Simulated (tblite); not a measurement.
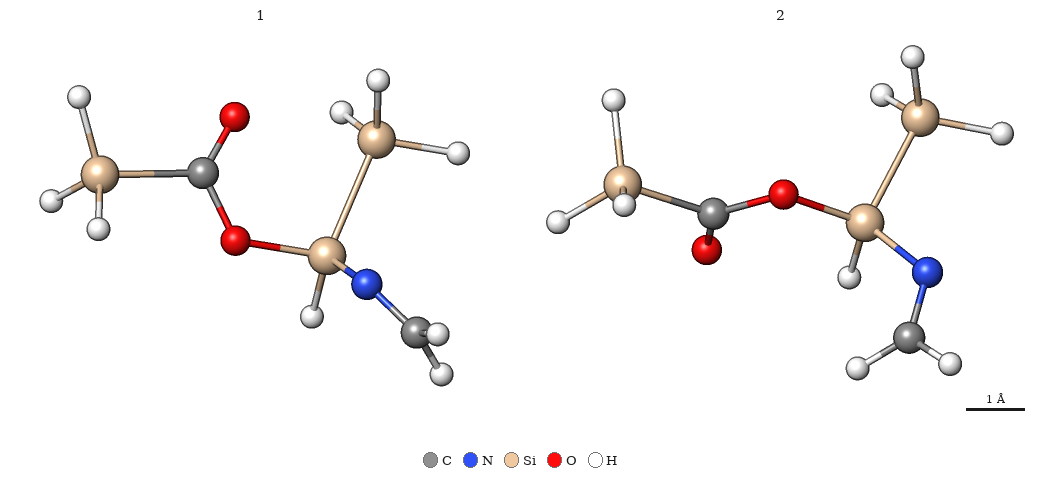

Two geometries of C₂H₉NO₂Si₃, drawn at one scale. One is the start of a relaxation, the other its converged end. Style: ball-and-stick. Shown at a tilt.

Computed with tblite 0.8.0, GFN2-xTB geometry optimisation, gas phase. 

Which one is relaxed?

Answer. Structure 1 is the relaxed one. Over 236 geometry steps the energy falls by 21.0 kcal/mol. The atom that moves furthest after the best rigid fit is an O atom (2.56 Å). Largest moves by element: O 2.56 Å, H 1.85 Å, N 0.78 Å, C 0.73 Å, Si 0.67 Å. Some distances before and after: O–Si 4.385 → 2.585 Å, C–O 1.398 → 1.311 Å, N–Si 1.788 → 1.715 Å, Si–Si 2.228 → 2.301 Å. Among the angles between lasting bonds that change: O–Si–H 112.6° → 97.9°, C–N–Si 120.7° → 134.1°, Si–Si–H 109.8° → 121.1°. Among other motions, groups turn about O–Si by about 110°, C–Si by about 85°, N–Si by about 80°. The run took 1.8 s on 1 thread of Arm Neoverse V2, on a shared host.
